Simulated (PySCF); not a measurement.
# Property calculation of AlICl₂

- system: AlICl₂, SMILES [Cl][Al]([Cl])[I]
- method: M06-2X/DZP, RKS (PySCF 2.14.0)

The geometry was optimised with N12-SX/LANL08.

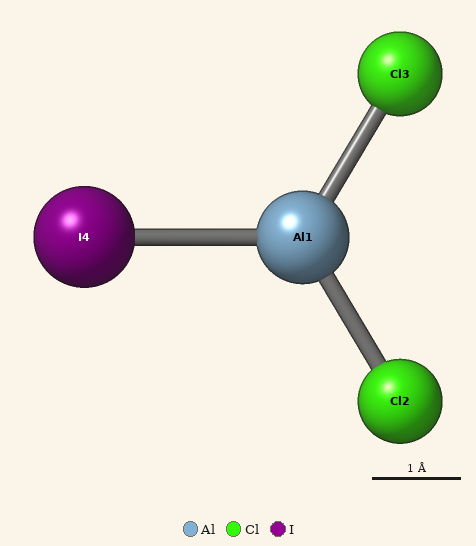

The input geometry (ball-and-stick view, seen on its broad side; atoms are numbered from 1 in the order of the input). Sticks mark near contacts. Bond lengths as drawn: Al–Cl 2.17 Å and Al–I 2.49 Å.

Input (input.py):
```python
from pyscf import gto, dft

mol = gto.M(
    atom='geometry.xyz',
    spin=0,
    basis='dzp',
    max_memory=1860,
    verbose=3,
)

mf = dft.RKS(mol, xc='m06-2x')
mf.kernel()

e_final = mf.e_tot
print('E = %.10f Eh' % e_final)
dip = mf.dip_moment()
pop, q = mf.mulliken_pop()
quad = mf.quad_moment()
```

File geometry.xyz:
```
4
AlCl2I
Al     0.096855     0.081277    -0.031562
Cl     2.269391     0.039076    -0.075129
Cl    -0.899053     2.013005    -0.042863
I     -1.221502    -2.035683     0.029952
```

Run on 1 thread of Intel Xeon @ 2.50GHz (Skylake/Cascade Lake), 189 GiB of memory available, shared host.

Command:
```bash
OMP_NUM_THREADS=1 python input.py
```

Log:
```
converged SCF energy = -8078.0316945815
E = -8078.0316945815 Eh
Dipole moment(X, Y, Z, Debye): -0.51622, -0.83024,  0.02396
 ** Mulliken pop  **
pop of  0 Al 1s           0.44656
pop of  0 Al 2s           1.90170
pop of  0 Al 3s           0.83001
pop of  0 Al 4s           0.64418
pop of  0 Al 5s           0.15559
pop of  0 Al 6s           0.83126
pop of  0 Al 7s           0.06774
pop of  0 Al 2px          1.87345
pop of  0 Al 2py          1.87326
pop of  0 Al 2pz          1.86263
pop of  0 Al 3px          0.14797
pop of  0 Al 3py          0.14928
pop of  0 Al 3pz          0.14127
pop of  0 Al 4px          0.37882
pop of  0 Al 4py          0.38519
pop of  0 Al 4pz          0.15118
pop of  0 Al 5px          0.06901
pop of  0 Al 5py          0.05595
pop of  0 Al 5pz          0.11214
pop of  0 Al 3dxy         0.13346
pop of  0 Al 3dyz         0.06008
pop of  0 Al 3dz^2        0.01716
pop of  0 Al 3dxz         0.06210
pop of  0 Al 3dx2-y2      0.14101
pop of  1 Cl 1s           0.27356
pop of  1 Cl 2s           1.02267
pop of  1 Cl 3s           0.67191
pop of  1 Cl 4s           0.94675
pop of  1 Cl 5s           1.03428
pop of  1 Cl 6s           0.95289
pop of  1 Cl 7s           1.01130
pop of  1 Cl 2px          1.94230
pop of  1 Cl 2py          1.94705
pop of  1 Cl 2pz          1.94630
pop of  1 Cl 3px          0.29845
pop of  1 Cl 3py          0.34517
pop of  1 Cl 3pz          0.33748
pop of  1 Cl 4px          0.82238
pop of  1 Cl 4py          0.96319
pop of  1 Cl 4pz          0.93951
pop of  1 Cl 5px          0.45750
pop of  1 Cl 5py          0.65397
pop of  1 Cl 5pz          0.65588
pop of  1 Cl 3dxy         0.00240
pop of  1 Cl 3dyz         0.00001
pop of  1 Cl 3dz^2        0.00198
pop of  1 Cl 3dxz         0.00268
pop of  1 Cl 3dx2-y2      0.00629
pop of  2 Cl 1s           0.27356
pop of  2 Cl 2s           1.02267
pop of  2 Cl 3s           0.67191
pop of  2 Cl 4s           0.94675
pop of  2 Cl 5s           1.03429
pop of  2 Cl 6s           0.95283
pop of  2 Cl 7s           1.01138
pop of  2 Cl 2px          1.94606
pop of  2 Cl 2py          1.94328
pop of  2 Cl 2pz          1.94630
pop of  2 Cl 3px          0.33569
pop of  2 Cl 3py          0.30792
pop of  2 Cl 3pz          0.33747
pop of  2 Cl 4px          0.93292
pop of  2 Cl 4py          0.85262
pop of  2 Cl 4pz          0.93959
pop of  2 Cl 5px          0.61340
pop of  2 Cl 5py          0.49802
pop of  2 Cl 5pz          0.65596
pop of  2 Cl 3dxy         0.00497
pop of  2 Cl 3dyz         0.00213
pop of  2 Cl 3dz^2        0.00198
pop of  2 Cl 3dxz         0.00056
pop of  2 Cl 3dx2-y2      0.00372
pop of  3 I 1s            0.64770
pop of  3 I 2s            1.28526
pop of  3 I 3s            1.88136
pop of  3 I 4s            2.01042
pop of  3 I 5s            2.03244
pop of  3 I 6s            0.17534
pop of  3 I 7s            1.19402
pop of  3 I 8s            0.70029
pop of  3 I 2px           1.89806
pop of  3 I 2py           1.89799
pop of  3 I 2pz           1.89807
pop of  3 I 3px           1.65000
pop of  3 I 3py           1.65011
pop of  3 I 3pz           1.65004
pop of  3 I 4px           2.00171
pop of  3 I 4py           2.00484
pop of  3 I 4pz           2.00025
pop of  3 I 5px           0.46381
pop of  3 I 5py           0.46346
pop of  3 I 5pz           0.46389
pop of  3 I 6px           1.54189
pop of  3 I 6py           1.39137
pop of  3 I 6pz           1.58699
pop of  3 I 7px           0.19329
pop of  3 I 7py           0.11760
pop of  3 I 7pz           0.24847
pop of  3 I 3dxy          2.00153
pop of  3 I 3dyz          2.00150
pop of  3 I 3dz^2         2.00150
pop of  3 I 3dxz          2.00149
pop of  3 I 3dx2-y2       2.00151
pop of  3 I 4dxy          1.71550
pop of  3 I 4dyz          1.71442
pop of  3 I 4dz^2         1.71558
pop of  3 I 4dxz          1.71514
pop of  3 I 4dx2-y2       1.71448
pop of  3 I 5dxy          0.27736
pop of  3 I 5dyz          0.28317
pop of  3 I 5dz^2         0.28080
pop of  3 I 5dxz          0.28298
pop of  3 I 5dx2-y2       0.28139
pop of  3 I 4f-3          0.00002
pop of  3 I 4f-2          0.00001
pop of  3 I 4f-1          0.00002
pop of  3 I 4f+0          0.00001
pop of  3 I 4f+1          0.00001
pop of  3 I 4f+2          0.00001
pop of  3 I 4f+3          0.00004
 ** Mulliken atomic charges  **
charge of    0Al =      0.50898
charge of    1Cl =     -0.23589
charge of    2Cl =     -0.23596
charge of    3I =     -0.03713
Traceless quadrupole moment (Debye*A):
```

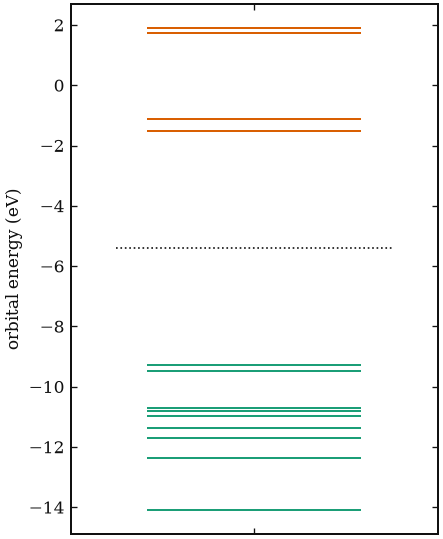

Orbital energies near the frontier; the dotted line parts filled from empty levels, and levels within 0.02 eV of each other stand side by side. Highest filled −9.29 eV, lowest empty −1.50 eV, 7.79 eV apart.

Key numbers:

- outcome: converged
- total energy: −8078.031695 hartree
- basis functions: 120
- HOMO: −9.29 eV
- LUMO: −1.50 eV
- dipole moment: 0.98 D
- wall time: 39 s
- peak memory: 0.63 GiB

Remarks:

The record of the run, not the program, notes: no relativistic term for heavy atoms.
